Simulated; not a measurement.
# Dielectric function and optical constants of Ba2PF (model structure)

Wanted: where Ba2PF (model structure) starts to absorb, how strongly, and its refractive index. The cell was made here by substitution or stacking, whether or not such a phase is known. It was built so: All Cl replaced by F and N replaced by P in the R-3m structure of Ba2NCl. The cell given below was relaxed beforehand with the program.

Calculated with an electronic-structure code; DFT, PBE, plane-wave PAW, default files, scalar-relativistic, independent-particle optical response without local fields.

**1. Starting point**

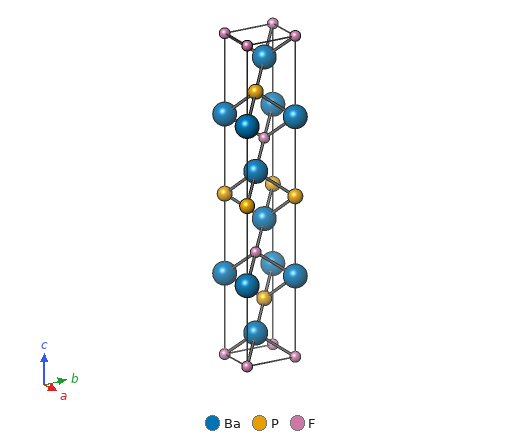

The starting structure, seen slightly off an axis (barium blue, phosphorus orange, fluorine pink). This picture shows the conventional cell, with its axes. Bonds to atoms that aren't drawn are left out. Some periodic images of atoms are drawn too.

**2. Ground state and bands**

First the ground state: is it a metal or has it a gap?

This step: DFT, PBE, plane-wave PAW, default files, scalar-relativistic, ground state.

input.yaml

```yaml
crystal:
  lattice:
    - [2.2556008733, 1.3022717714, 6.7995755351]
    - [-2.2556008733, 1.3022717714, 6.7995755351]
    - [0.0, -2.6045435428, 6.7995755351]
  atoms:
    - { symbol: Ba, position: [0.7481342318, 0.7481342318, 0.7481342318] }
    - { symbol: Ba, position: [0.2518657682, 0.2518657682, 0.2518657682] }
    - { symbol: P, position: [0.5, 0.5, 0.5] }
    - { symbol: F, position: [0.0, 0.0, 0.0] }
kpoints:
  mp_grid: { grid: [6, 6, 6] }
  band_path:
    path:
      - [[0.0, 0.0, 0.0], [0.5, 0.0, 0.0], [0.5, 0.19112058, -0.19112058]]
      - [[0.80887942, 0.5, 0.19112058], [0.5, 0.5, 0.5], [0.0, 0.0, 0.0], [0.34556029, 0.0, -0.34556029]]
      - [[0.65443971, 0.34556029, 0.0], [0.5, 0.5, 0.0], [0.65443971, 0.65443971, 0.19112058], [0.5, 0.5, 0.5]]
      - [[0.5, 0.0, 0.0], [0.80887942, 0.34556029, 0.34556029]]
    npoints: 7
scf:
  occupations: { method: fermi_dirac, width: 0.05 }
  n_extra_bands: 8
hamiltonian:
  xc: pbe
  pseudopotentials: { kind: paw }
output:
  forces: true
  stress: true
  populations: true
  write_bands: true
  write_density: true
  write_potential: true
  elf: true
  volumetric_format: npy
```

Command:

```
$ dft run input.yaml --threads 2 --pin off --max-ram 5120MiB --backend cpu --events-out ev --progress --plain --runs-dir out
```

Numbers of over 12 decimals in the logs are rounded to 6 here.

Output:

```text
basis.fft_grid_basis auto: the FFT boxes are laid along the combinations [[1, -1, 0], [0, 1, 0], [0, -1, 1]] of the cell's own vectors, 4.511, 7.281 and 4.511 Å long. The dense box has 32×50×32 points. Along the cell's own vectors, as sized, it would have 50×50×50, 2.44 times as many. Of the 12 symmetry operations that the crystal satisfies within crystal.symmetry.tolerance (time reversal apart; of a slab, those that [...]
scf.n_extra_bands = 8 over 16 filled bands (N_el = 32.0): the run solves 24 bands
Engine: dft, aarch64-unknown-linux-gnu
Pseudopotentials: kind: paw
Pseudopotential: Ba, paw, valence charge 10, recommended cutoff 420 eV (normal), Ba.paw
Pseudopotential: P, paw, valence charge 5, recommended cutoff 420 eV (normal), P.paw
Pseudopotential: F, paw, valence charge 7, recommended cutoff 420 eV (normal), F.paw
Functional definition: PBE
  parameter kappa = 0.804
  parameter beta = 0.066725
  exchange = pbe_x(kappa = kappa, mu = beta*pi^2/3)
  correlation = pbe_c(beta = beta)
Crystal: 4 atoms, lattice volume = 119.839 Å³
Basis set: ecut = 420 eV, 2345 PW (Γ), FFT grids on a1−a2, a2, −a2+a3, exchange–correlation on 64×100×64 points (8 copies of the dense FFT grid, shifted against one another)
Bands: 24, of which v1, the nominal top of the filled ones, is band 16 counted from 1 (15 counted from 0)
Symmetry: 12 space group operations
Space group: R-3m (ITA 166), of the structure as read, at distance tolerance 4.9e-5 Å
k-points: 32 of 216
Non-local potential: Ba, projectors of the file, l = 0: 3, l = 1: 2, l = 2: 2, l = 3: 2
Non-local potential: P, projectors of the file, l = 0: 2, l = 1: 2, l = 2: 2
Non-local potential: F, projectors of the file, l = 0: 2, l = 1: 2, l = 2: 1
PAW form: soft (Blöchl's): semilocal exchange-correlation on the pseudo side does not see the compensation charge
PAW one-centre angular grid: Ba, 194 points (default); XC on 64 Gauss nodes
PAW one-centre angular grid: P, 110 points (default); XC on 64 Gauss nodes
PAW one-centre angular grid: F, 110 points (default); XC on 64 Gauss nodes
Initial density: superposition of atomic densities (neutral atoms: chi_scale 0, normalization atom), corrected by the library's trained network
Initial wavefunctions: pseudopotential atomic-orbital guess
Functional: x = pbe(κ = 0.804, μ = 0.219515), c = pbe(β = 0.066725)
SCF iter   1: F=—  HF=-13468.428060 eV  |F-HF|=—  |Δ(HF+E_count)|=         —  Δρ=1.12e-3  dr2=1.28e-3  ethr=1.77e-3  ⟨swp⟩=9.2  Hψ=5075  notcnv=0  defer=9
preconditioner: auto → Resta (q_TF=auto, 2.189 Å⁻¹)  ε∞=3.3  [insulator: Δε(μ)=1.105 eV  Ē_g=11.523 eV  σ=0.050 eV  W_gap=1.00  n_scr=22 (ndim 8)  ℏωp=17.3 eV  f_vac=0.000  D(μ)=0.00/eV (n_scr^D=0)  ε∞_Penn≈3.3]
SCF iter   2: F=—  HF=-13468.427988 eV  |F-HF|=—  |Δ(HF+E_count)|=   7.17e-5  Δρ=9.64e-4  dr2=2.51e-3  ethr=3.99e-6  ⟨swp⟩=2.2  Hψ=1582  notcnv=0  defer=35
SCF iter   3: F=—  HF=-13468.427605 eV  |F-HF|=—  |Δ(HF+E_count)|=   3.83e-4  Δρ=5.51e-4  dr2=7.40e-4  ethr=3.99e-6  ⟨swp⟩=2.6  Hψ=1118  notcnv=0  defer=35
SCF iter   4: F=—  HF=-13468.427621 eV  |F-HF|=—  |Δ(HF+E_count)|=   1.61e-5  Δρ=3.46e-4  dr2=1.03e-4  ethr=2.31e-6  ⟨swp⟩=2.0  Hψ=1117  notcnv=0  defer=35
SCF iter   5: F=—  HF=-13468.427621 eV  |F-HF|=—  |Δ(HF+E_count)|=   3.30e-7  Δρ=1.54e-4  dr2=3.34e-5  ethr=3.20e-7  ⟨swp⟩=2.0  Hψ=1059  notcnv=0  defer=35
SCF iter   6: F=—  HF=-13468.427603 eV  |F-HF|=—  |Δ(HF+E_count)|=   1.76e-5  Δρ=6.17e-5  dr2=1.16e-5  ethr=1.04e-7  ⟨swp⟩=2.0  Hψ=837  notcnv=0  defer=35
SCF iter   7: F=—  HF=-13468.427600 eV  |F-HF|=—  |Δ(HF+E_count)|=   2.78e-6  Δρ=1.66e-5  dr2=9.33e-7  ethr=3.63e-8  ⟨swp⟩=2.2  Hψ=1063  notcnv=0  defer=35
SCF iter   8: F=—  HF=-13468.427600 eV  |F-HF|=—  |Δ(HF+E_count)|=   2.08e-7  Δρ=5.72e-6  dr2=1.29e-7  ethr=2.91e-9  ⟨swp⟩=2.2  Hψ=1084  notcnv=0  defer=35
SCF iter   9: F=-13468.427600 eV  HF=-13468.427600 eV  |F-HF|=1.03e-8  |Δ(HF+E_count)|=   3.42e-8  Δρ=1.86e-6  dr2=1.30e-8  ethr=3.13e-10  ⟨swp⟩=15.0  Hψ=6043  notcnv=0
SCF 1 converged in 9 iterations: F = -13468.427600 eV  dr2 = 1.30e-8
  greatest PAW one-centre occupation: 0.955 electrons in one spin orbital (limit 2), on the Ba atom at site 1 (counted from 0), in its partial waves of l = 0
NSCF: frozen V_eff on 67 k-points
SCF converged after 9 iterations
Free energy (F): -13468.427600 eV
Harris-Foulkes:  -13468.427600 eV  (|F-HF|=1.03e-8)
Internal energy: -13468.427598 eV  (E = F + TS)
E sigma→0 (E₀):  -13468.427599 eV
Entropy (-TS):   -0.000002 eV (-0.000 meV/atom)
Fermi energy:    7.497183 eV
--- Per-component energies (eV) ---
  E_band       = -126.933138
  E_kinetic    = 613.738323
  E_local      = -1323.893029  (includes V_loc(G=0)·N_el)
  E_nonlocal   = 221.406298
  E_hartree    = 471.495573
  E_xc         = -479.256580
  E_vxc        = -436.558548  (∫ρ·V_xc dr)
  E_paw        = -11221.139218  (= ΣΔE_a)
  E_vpaw       = -144.618482  (= ΣTr[D̂ρ^β])
  E_aug_tail   = 0.002042  (compensation charges beyond the density's cutoff)
  E_ewald      = -1750.781008
  E_smearing   = -0.000002  (= −TS)
  E_closure    = -0.000000  (closes the sum)
  Σ components = -13468.427600   (vs F -13468.427600, Δ=0.00e0)
--- Forces (eV/Å), atoms counted from 1 ---
  atom   1  Ba    -0.00000000     0.00000000     0.00193208
  atom   2  Ba     0.00000000     0.00000000    -0.00193208
  atom   3  P     -0.00000000     0.00000000    -0.00000000
  atom   4  F     -0.00000000     0.00000000    -0.00000000
  max |Σ_I F_I| component: 3.47e-18 eV/Å
--- Stress (GPa, compression-positive) ---
        0.015592       0.000000      -0.000000
        0.000000       0.015592       0.000000
       -0.000000      -0.000000      -0.021000
  P = ⅓ Tr σ = 0.0034 GPa (0.034 kbar)
--- Band table (eV; the first three rows and the last of 32) ---
  k-point 0: bands = [... 12 lower, 2.3066, 5.8823, 6.8290, 6.8290, 8.7548, 9.6893, 9.6893, 10.3645, ... 4 higher]
  k-point 1: bands = [... 12 lower, 2.3688, 6.0231, 6.4272, 6.8280, 9.2316, 9.4584, 10.1193, 10.5599, ... 4 higher]
  k-point 2: bands = [... 12 lower, 2.4466, 6.1134, 6.4094, 6.8372, 9.0620, 9.4923, 10.2891, 11.0117, ... 4 higher]
  k-point 31: bands = [... 12 lower, 2.4000, 5.5806, 6.7707, 6.7707, 9.1757, 9.8131, 10.4324, 10.4324, ... 4 higher]
--- Löwdin populations: 4 sites ---
  site symbol       q [e]
     0     Ba      8.3933
     1     Ba      8.3933
     2      P      6.7565
     3      F      7.7787
  spilling = 0.021196 (of n_electrons = 32.000000)
```

It took 6.8 s on 2 threads of Arm Neoverse V2, shared host; peak memory 0.42 GiB; 13 s of CPU time.

Read-outs, printed or worked out from the files:

- free energy: -13468.4276 eV
- Fermi energy: 7.497 eV
- gap by band count: 1.132 eV
- electrons: 32
- symmetry operations: 12
- pressure: 0.003395 GPa
- volume: 119.8 Å³
- gap on the path: 1.150 eV
- least direct gap on the path: 1.183 eV

There is a gap, 1.15 eV on the path, so no carriers' term is needed. The cell is left with a pressure of 0.0 GPa after its relaxation.

The electronic bands at the labelled points (eV, zero at the Fermi level; v1 is the highest filled band, c1 the lowest empty one):

| point | v4 | v3 | v2 | v1 | c1 | c2 | c3 | c4 |
| --- | --- | --- | --- | --- | --- | --- | --- | --- |
| Γ | -5.19 | -1.61 | -0.67 | -0.67 | 1.26 | 2.19 | 2.19 | 2.87 |
| L | -5.00 | -1.46 | -0.99 | -0.65 | 1.41 | 2.14 | 2.64 | 3.85 |
| B1 | -5.01 | -1.19 | -1.18 | -0.87 | 1.65 | 2.27 | 2.93 | 3.60 |
| jump to B | -5.01 | -1.19 | -1.18 | -0.87 | 1.65 | 2.27 | 2.93 | 3.60 |
| Z | -5.10 | -1.92 | -0.73 | -0.73 | 1.68 | 2.32 | 2.94 | 2.94 |
| Γ | -5.19 | -1.61 | -0.67 | -0.67 | 1.26 | 2.19 | 2.19 | 2.87 |
| X | -5.01 | -1.18 | -1.17 | -0.86 | 1.66 | 2.49 | 2.78 | 3.50 |
| jump to Q | -5.01 | -1.18 | -1.17 | -0.86 | 1.66 | 2.49 | 2.78 | 3.50 |
| F | -5.02 | -1.59 | -0.83 | -0.69 | 0.50 | 3.03 | 3.12 | 4.10 |
| P1 | -5.02 | -1.54 | -0.88 | -0.67 | 0.63 | 2.78 | 3.00 | 4.04 |
| Z | -5.10 | -1.92 | -0.73 | -0.73 | 1.68 | 2.32 | 2.94 | 2.94 |
| jump to L | -5.00 | -1.46 | -0.99 | -0.65 | 1.41 | 2.14 | 2.64 | 3.85 |
| P | -5.02 | -1.54 | -0.88 | -0.67 | 0.63 | 2.78 | 3.00 | 4.04 |

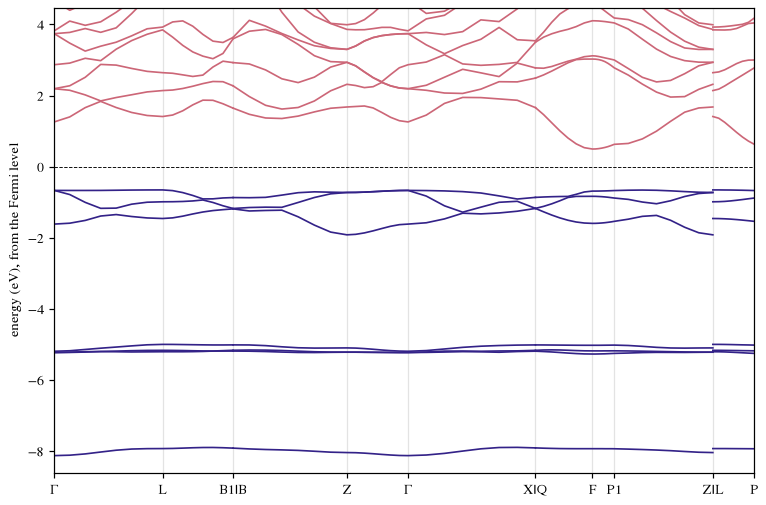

Electronic bands along the path; lines of filled and empty bands in two colours.

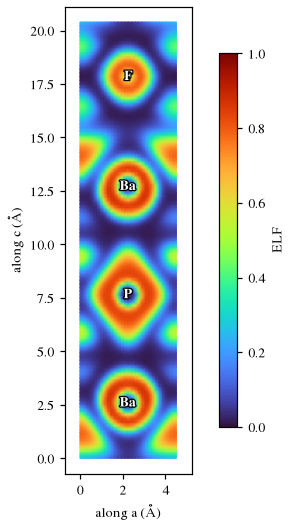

ELF in the ac plane of the conventional cell at fractional y = 0.000, with atoms of Ba and P and F within 0.2 Å of it. It is the smooth field of the valence electrons, not physical close to the nuclei. The map starts off the cell's origin, so that atoms lie inside it.

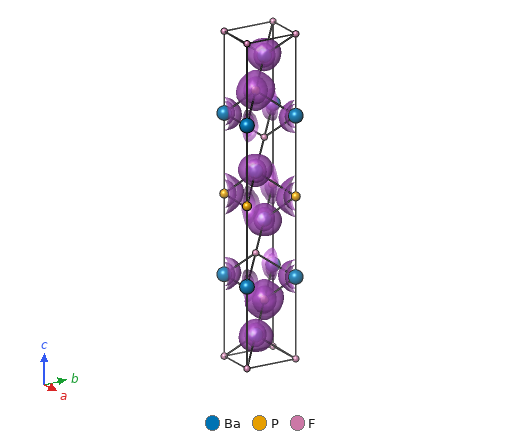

Surface of ELF = 0.81. Bonds to atoms that aren't drawn are left out.

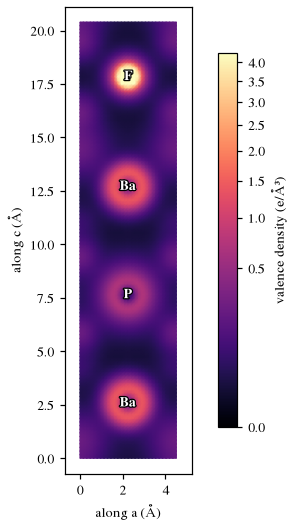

Valence density in the ac plane of the conventional cell at fractional y = 0.000, with atoms of Ba and P and F within 0.2 Å of it. It is the smooth field of the valence electrons, not physical close to the nuclei. The map starts off the cell's origin, so that atoms lie inside it. The colour scale is stretched toward low values.

(Part 1 of 2 ends here.)

[Logs are printed without paths, hosts, clocks, repeated set-up lines and the standing remarks that a program may print on its own settings, such as how far it seeks lower states.]

[Hosts, paths, dates, database ids (printed as entryN), source tags and the programs' standing remarks are cut or masked in the printed files.]
